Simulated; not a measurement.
System: Sg⁺ (Z = 106, 105 electrons), configuration [Rn] 5f14 6d3 7s2 (high spin). Level of theory: scalar-relativistic Kohn-Sham, AM05, spin-polarised, spherical densities, point nucleus. Computed with the in-house radial solver.

```
Z 106
configuration [Rn] 5f14 6d3 7s2
relativity scalar-relativistic
functional am05,am05
spin polarised
nucleus point
c 137.035999084
```

Wanted: the radial spin density.

The curve integrates to 3 unpaired electrons, held by 6d (+3). Its largest value, 1.82 electrons/bohr, lies near r = 1.7 bohr. Regions of the opposite sign hold 0.011 electrons in all, from the polarisation of filled shells.

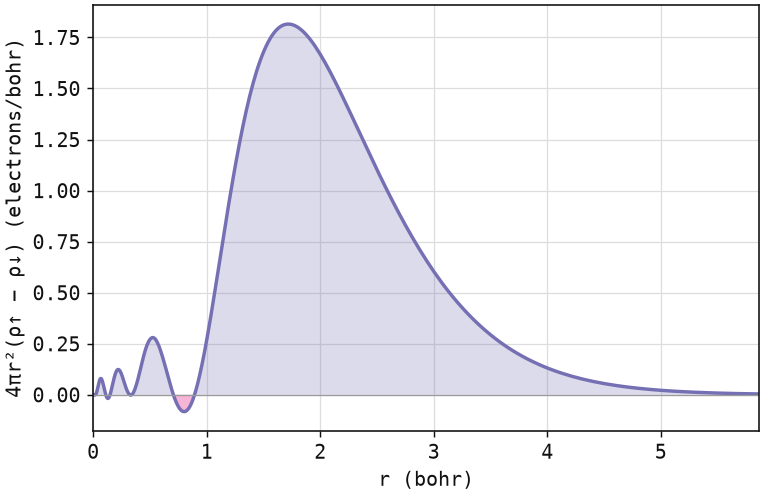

Run time: the run behind this took 0.55 s of wall time on one thread (processor not recorded).
